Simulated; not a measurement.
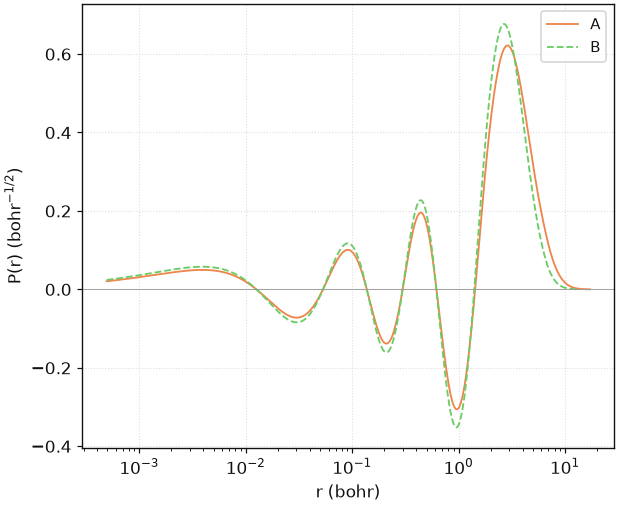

Two charge states of nobelium were computed: No in [Rn] 5f13 7s2 7p1; No⁺ in [Rn] 5f12 7s2 7p1. All numbers are computed, not measured: scalar-relativistic Kohn-Sham, SCAN, spin-unpolarised, spherical densities, finite nucleus (the in-house radial solver).

The plot shows P(r) = r R(r) of the 7s orbital in both runs (large components where relativistic).

Assign A and B.

Answer. A is No in [Rn] 5f13 7s2 7p1 (⟨r⟩ = 3.38 bohr, eigenvalue −6.61 eV); B is No⁺ in [Rn] 5f12 7s2 7p1 (⟨r⟩ = 3.01 bohr, eigenvalue −14.0 eV). Fewer electrons screen less, so the orbital shrinks.

Timing: of two timed runs behind this, the shorter took 0.18 s of wall time and the longer 0.19 s, on one thread (processor not recorded).
